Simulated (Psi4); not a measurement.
# Single-point calculation, with input and output: SiHClOF

- system: SiHClOF, multiplicity 2, SMILES O[Si](F)Cl
- method: B3LYP/6-31G*, UKS (Psi4 1.11)

The geometry comes from this level: PBE0-D4/def2-TZVP.

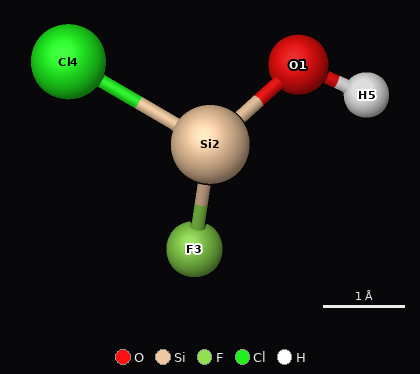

The structure (ball-and-stick view, seen at a tilt; atoms are numbered from 1 in the order of the input). Bond lengths as drawn: Cl–Si 2.04 Å, F–Si 1.60 Å, H–O 0.96 Å and O–Si 1.63 Å.

The input (clfhosi.json):
```
{
  "schema_name": "qcschema_input",
  "schema_version": 1,
  "molecule": {
    "schema_name": "qcschema_molecule",
    "schema_version": 2,
    "symbols": ["O", "Si", "F", "Cl", "H"],
    "geometry": [-0.00661404, 2.15674443, -0.0255113, 0.14796556, -0.80634614, 0.80445641, 1.85098674, -2.32833156, -1.16558307, -3.44893915, -2.18773593, 0.66745127, 1.55070926, 3.02658536, -0.35867002],
    "molecular_charge": 0,
    "molecular_multiplicity": 2,
    "fix_symmetry": "c1",
    "fix_com": true,
    "fix_orientation": true
  },
  "driver": "energy",
  "model": {
    "method": "b3lyp",
    "basis": "6-31G*"
  },
  "keywords": {
    "reference": "uks",
    "puream": false,
    "e_convergence": 1e-09,
    "d_convergence": 1e-08,
    "scf_type": "pk",
    "dft_radial_points": 99,
    "dft_spherical_points": 590,
    "maxiter": 200,
    "scf_properties": ["MAYER_INDICES", "MULLIKEN_CHARGES", "DIPOLE"]
  }
}
```

Run on 1 thread of Intel Xeon @ 2.50GHz (Skylake/Cascade Lake), 16 GiB of memory available, shared host.

Launch command:
```bash
psi4 --qcschema clfhosi.json -n 1 --memory 1600MB
```

The program's output:
```
Psi4 1.11 release

   => Loading Basis Set <=

    Name: 6-31G*
    Role: ORBITAL
    Keyword: BASIS

         ---------------------------------------------------------
                                   SCF
                              UKS Reference
                        1 Threads,   1525 MiB Core
         ---------------------------------------------------------

  ==> Geometry <==

    Molecular point group: c1
    Full point group: C1

    Geometry (in Bohr), charge = 0, multiplicity = 2:

       Center              X                  Y                   Z               Mass
    ------------   -----------------  -----------------  -----------------  -----------------
         O           -0.006614040000     2.156744430000    -0.025511300000    15.994914619570
         SI           0.147965560000    -0.806346140000     0.804456410000    27.976926534650
         F            1.850986740000    -2.328331560000    -1.165583070000    18.998403162730
         CL          -3.448939150000    -2.187735930000     0.667451270000    34.968852682000
         H            1.550709260000     3.026585360000    -0.358670020000     1.007825032230

  Running in c1 symmetry.

  Rotational constants: A =      0.21792  B =      0.09043  C =      0.06765 [cm^-1]
  Rotational constants: A =   6533.17296  B =   2711.07297  C =   2028.07419 [MHz]
  Nuclear repulsion =  217.611250544756160

  Charge       = 0
  Multiplicity = 2
  Electrons    = 49
  Nalpha       = 25
  Nbeta        = 24

  ==> Algorithm <==

  SCF Algorithm Type is PK.
  DIIS enabled.
  MOM disabled.
  Fractional occupation disabled.
  Guess Type is SAD.
  Energy threshold   = 1.00e-09
  Density threshold  = 1.00e-08
  Integral threshold = 1.00e-12

  ==> Primary Basis <==

  Basis Set: 6-31G*
    Blend: 6-31G*
    Number of shells: 30
    Number of basis functions: 70
    Number of Cartesian functions: 70
    Spherical Harmonics?: false
    Max angular momentum: 2

  ==> DFT Potential <==

   => LibXC <=

    Version 7.1.2

   => Composite Functional: B3LYP <=

    B3LYP Hyb-GGA Exchange-Correlation Functional

    Deriv               =              1
    GGA                 =           TRUE
    Meta                =          FALSE

    Exchange Hybrid     =           TRUE
    MP2 Hybrid          =          FALSE

   => Exchange Functionals <=

    0.0800   Slater exchange
    0.7200         Becke 88

   => Exact (HF) Exchange <=

    0.2000               HF

   => Correlation Functionals <=

    0.1900   Vosko, Wilk & Nusair (VWN5_RPA)
    0.8100   Lee, Yang & Parr

   => LibXC Density Thresholds  <==

    XC_HYB_GGA_XC_B3LYP:  1.00E-15

   => Molecular Quadrature <=

    Radial Scheme          =       TREUTLER
    Pruning Scheme         =           NONE
    Nuclear Scheme         =       TREUTLER

    Blocking Scheme        =         OCTREE
    BS radius alpha        =              1
    Pruning alpha          =              1
    Radial Points          =             99
    Spherical Points       =            590
    Total Points           =         277911
    Total Blocks           =           2089
    Max Points             =            256
    Max Functions          =             68
    Weights Tolerance      =       1.00E-15

  ==> Integral Setup <==

  Using in-core PK algorithm.
   Calculation information:
      Number of atoms:                   5
      Number of AO shells:              30
      Number of primitives:             88
      Number of atomic orbitals:        70
      Number of basis functions:        70

      Integral cutoff                 1.00e-12
      Number of threads:                 1

  Performing in-core PK
  Using 6177710 doubles for integral storage.
  We computed 95639 shell quartets total.
  Whereas there are 108345 unique shell quartets.

  ==> DiskJK: Disk-Based J/K Matrices <==

    J tasked:                  Yes
    K tasked:                  Yes
    wK tasked:                  No
    Memory [MiB]:              691
    Schwarz Cutoff:          1E-12

  Cached 100.0% of DFT collocation blocks in 0.442 [GiB].

  Minimum eigenvalue in the overlap matrix is 6.6494446486E-03.
  Reciprocal condition number of the overlap matrix is 1.1874403363E-03.
    Using symmetric orthogonalization.

  ==> Pre-Iterations <==

  SCF Guess: Superposition of Atomic Densities via on-the-fly atomic UHF (no occupation information).

   -------------------------
    Irrep   Nso     Nmo
   -------------------------
     A         70      70
   -------------------------
    Total      70      70
   -------------------------

  ==> Iterations <==

                        Total Energy        Delta E     RMS |[F,P]|

   @UKS iter SAD:  -925.09677371357111   -9.25097e+02   0.00000e+00
   @UKS iter   1:  -925.25124372489881   -1.54470e-01   1.05314e-02 DIIS/ADIIS
   @UKS iter   2:  -924.83047116150442    4.20773e-01   1.79000e-02 DIIS/ADIIS
   @UKS iter   3:  -925.44183651038566   -6.11365e-01   1.95301e-03 DIIS/ADIIS
   @UKS iter   4:  -925.44872537150502   -6.88886e-03   9.47136e-04 DIIS/ADIIS
   @UKS iter   5:  -925.45000418391021   -1.27881e-03   2.84696e-04 DIIS/ADIIS
   @UKS iter   6:  -925.45016105843069   -1.56875e-04   4.98675e-05 DIIS
   @UKS iter   7:  -925.45016703348006   -5.97505e-06   1.66929e-05 DIIS
   @UKS iter   8:  -925.45016784177767   -8.08298e-07   4.49727e-06 DIIS
   @UKS iter   9:  -925.45016791129967   -6.95220e-08   1.21012e-06 DIIS
   @UKS iter  10:  -925.45016791627654   -4.97687e-09   1.79947e-07 DIIS
   @UKS iter  11:  -925.45016791646174   -1.85196e-10   4.99599e-08 DIIS
   @UKS iter  12:  -925.45016791647140   -9.66338e-12   1.20932e-08 DIIS
   @UKS iter  13:  -925.45016791647208   -6.82121e-13   5.66631e-09 DIIS
  Energy and wave function converged.

  ==> Post-Iterations <==

   Electrons on quadrature grid:
      Nalpha   =   24.9999989876 ; deviation = -1.012e-06
      Nbeta    =   23.9999990321 ; deviation = -9.679e-07
      Ntotal   =   48.9999980197 ; deviation = -1.980e-06

   @Spin Contamination Metric:   1.419053981E-03
   @S^2 Expected:                7.500000000E-01
   @S^2 Observed:                7.514190540E-01
   @S   Expected:                5.000000000E-01
   @S   Observed:                5.000000000E-01

    Orbital Energies [Eh]
    ---------------------

    Alpha Occupied:

       1A   -101.548634     2A    -66.229538     3A    -24.709611
       4A    -19.189300     5A     -9.468186     6A     -7.230264
       7A     -7.223348     8A     -7.222927     9A     -5.370071
      10A     -3.729925    11A     -3.728973    12A     -3.727932
      13A     -1.202150    14A     -1.044455    15A     -0.843129
      16A     -0.593929    17A     -0.528133    18A     -0.464074
      19A     -0.456959    20A     -0.431518    21A     -0.405515
      22A     -0.374486    23A     -0.344240    24A     -0.340377
      25A     -0.236024

    Alpha Virtual:

      26A      0.023780    27A      0.038581    28A      0.054496
      29A      0.125365    30A      0.166168    31A      0.213466
      32A      0.293087    33A      0.308483    34A      0.384354
      35A      0.454836    36A      0.464854    37A      0.526648
      38A      0.548903    39A      0.566620    40A      0.607194
      41A      0.753457    42A      0.802002    43A      0.850880
      44A      0.859695    45A      0.890268    46A      0.922466
      47A      0.945131    48A      0.957684    49A      1.001384
      50A      1.137434    51A      1.219605    52A      1.255530
      53A      1.262393    54A      1.303643    55A      1.331856
      56A      1.627142    57A      1.712941    58A      1.776847
      59A      1.801077    60A      1.825168    61A      1.885607
      62A      1.995512    63A      2.120760    64A      2.385510
      65A      2.575556    66A      2.843491    67A      2.887211
      68A      3.625700    69A      4.138688    70A      4.257744

    Beta Occupied:

       1A   -101.547584     2A    -66.226325     3A    -24.706920
       4A    -19.185870     5A     -9.467160     6A     -7.227687
       7A     -7.222327     8A     -7.222179     9A     -5.365744
      10A     -3.726604    11A     -3.725513    12A     -3.721744
      13A     -1.195966    14A     -1.036507    15A     -0.836656
      16A     -0.586884    17A     -0.519716    18A     -0.459771
      19A     -0.446648    20A     -0.419513    21A     -0.393338
      22A     -0.368090    23A     -0.339243    24A     -0.337529

    Beta Virtual:

      25A     -0.118161    26A      0.033752    27A      0.057237
      28A      0.065137    29A      0.132989    30A      0.173322
      31A      0.232222    32A      0.302339    33A      0.318228
      34A      0.390231    35A      0.462963    36A      0.468969
      37A      0.538907    38A      0.566656    39A      0.575928
      40A      0.643957    41A      0.764871    42A      0.806819
      43A      0.854971    44A      0.863541    45A      0.893823
      46A      0.931922    47A      0.954360    48A      0.963739
      49A      1.013544    50A      1.141699    51A      1.222772
      52A      1.262792    53A      1.264933    54A      1.306419
      55A      1.337391    56A      1.630045    57A      1.716677
      58A      1.781155    59A      1.804086    60A      1.826845
      61A      1.892391    62A      2.000523    63A      2.126488
      64A      2.388850    65A      2.581620    66A      2.849990
      67A      2.899795    68A      3.630286    69A      4.141444
      70A      4.260436

    Final Occupation by Irrep:
              A
    DOCC [    24 ]
    SOCC [     1 ]
    NA   [    25 ]
    NB   [    24 ]

  @UKS Final Energy:  -925.45016791647208

   => Energetics <=

    Nuclear Repulsion Energy =            217.6112505447561603
    One-Electron Energy =               -1713.6843411036427369
    Two-Electron Energy =                 626.0368962797381300
    DFT Exchange-Correlation Energy =     -55.4139736373235934
    Empirical Dispersion Energy =           0.0000000000000000
    VV10 Nonlocal Energy =                  0.0000000000000000
    Total Energy =                       -925.4501679164720827

  UHF NO Occupations:
  HONO-2 :   23  A 1.9999146
  HONO-1 :   24  A 1.9994916
  HONO-0 :   25  A 1.0000000
  LUNO+0 :   26  A 0.0005084
  LUNO+1 :   27  A 0.0000854
  LUNO+2 :   28  A 0.0000394
  LUNO+3 :   29  A 0.0000253

Computation Completed

Properties will be evaluated at   0.000000,   0.000000,   0.000000 [a0]

Properties computed using the SCF density matrix

 Multipole Moments:

 ------------------------------------------------------------------------------------
     Multipole            Electronic (a.u.)      Nuclear  (a.u.)        Total (a.u.)
 ------------------------------------------------------------------------------------

 L = 1.  Multiply by 2.5417464519 to convert [e a0] to [Debye]
 Dipole X            :         39.1993512          -38.4037701            0.7955811
 Dipole Y            :         49.7207367          -49.1548000            0.5659367
 Dipole Z            :        -11.3788421           11.5560533            0.1772112
 Magnitude           :                                                    0.9922890

 ------------------------------------------------------------------------------------
  Mulliken Charges: (a.u.)
   Center  Symbol    Alpha    Beta     Spin     Total
       1     O     4.36678  4.28147  0.08531 -0.64825
       2    SI     7.00827  6.21921  0.78906  0.77251
       3     F     4.69522  4.64994  0.04528 -0.34516
       4    CL     8.64913  8.56628  0.08286 -0.21541
       5     H     0.28060  0.28310 -0.00251  0.43630

   Total alpha = 25.00000, Total beta = 24.00000, Total charge =  0.00000

  Mayer Bond Indices:

  Total Bond Index:
  Irrep: 1 Size: 5 x 5

                 1                   2                   3                   4                   5

    1     0.00000000000000     1.13018284821527     0.01336961474655     0.00560641447782     0.75526300312031
    2     1.13018284821527     0.00000000000000     1.03824940197224     1.01674906332812     0.02205241715648
    3     0.01336961474655     1.03824940197224     0.00000000000000     0.00926117459860    -0.00224108823734
    4     0.00560641447782     1.01674906332812     0.00926117459860     0.00000000000000     0.00553220521643
    5     0.75526300312031     0.02205241715648    -0.00224108823734     0.00553220521643     0.00000000000000

  Alpha Contribution:
  Irrep: 1 Size: 5 x 5

                 1                   2                   3                   4                   5

    1     0.00000000000000     0.50235879216784     0.00179289954057    -0.00325273404065     0.37636844508904
    2     0.50235879216784     0.00000000000000     0.47993382691194     0.43475177808673     0.01269946981976
    3     0.00179289954057     0.47993382691194     0.00000000000000    -0.00008632737561    -0.00147186002187
    4    -0.00325273404065     0.43475177808673    -0.00008632737561     0.00000000000000     0.00222009237771
    5     0.37636844508904     0.01269946981976    -0.00147186002187     0.00222009237771     0.00000000000000

  Beta Contribution:
  Irrep: 1 Size: 5 x 5

                 1                   2                   3                   4                   5

    1     0.00000000000000     0.62782405604744     0.01157671520598     0.00885914851846     0.37889455803127
    2     0.62782405604744     0.00000000000000     0.55831557506030     0.58199728524139     0.00935294733672
    3     0.01157671520598     0.55831557506030     0.00000000000000     0.00934750197421    -0.00076922821547
    4     0.00885914851846     0.58199728524139     0.00934750197421     0.00000000000000     0.00331211283872
    5     0.37889455803127     0.00935294733672    -0.00076922821547     0.00331211283872     0.00000000000000

  Atomic Valences:

 #  #
 Irrep: 1
      1:    1.904421880559952
      2:    3.207233730672109
      3:    1.058639103080052
      4:    1.037148857620968
      5:    0.780606537255870

	total time  =         16 seconds =       0.27 minutes

    Psi4 run time: 0:00:16.16
```

File result.json:
```
{
 "driver": "energy",
 "model": {
  "method": "b3lyp",
  "basis": "6-31G*"
 },
 "success": true,
 "return_result": -925.4501679164721,
 "properties": {
  "calcinfo_nbasis": 70,
  "calcinfo_nmo": 70,
  "calcinfo_nalpha": 25,
  "calcinfo_nbeta": 24,
  "calcinfo_natom": 5,
  "nuclear_repulsion_energy": 217.61125054475616,
  "return_energy": -925.4501679164721,
  "scf_one_electron_energy": -1713.6843411036427,
  "scf_two_electron_energy": 626.0368962797381,
  "scf_xc_energy": -55.41397363732359,
  "scf_dipole_moment": [0.795581068500546, 0.5659367011954828, 0.17721115859321834],
  "scf_total_energy": -925.4501679164721,
  "scf_iterations": 13
 }
}
```

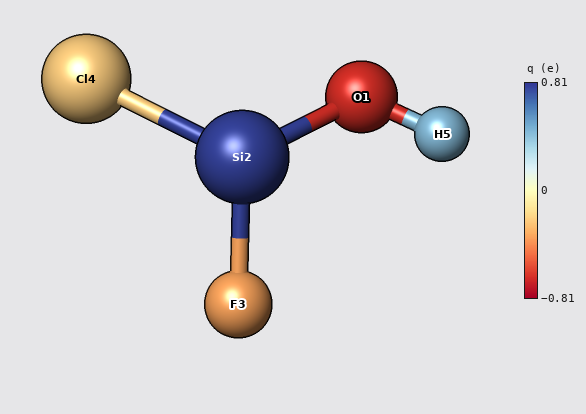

Mulliken charges, as the colour of each atom (ball-and-stick view, seen at a tilt; atoms are numbered from 1 in the order of the input). By element: O −0.65, Si +0.77, F −0.35, Cl −0.22 and H +0.44 e.

Summary:

```tsv
quantity	value
outcome	converged
total energy	−925.450168 hartree
basis functions	70
⟨S²⟩	0.751
dipole moment	2.52 D
wall time	18 s
peak memory	0.72 GiB
```
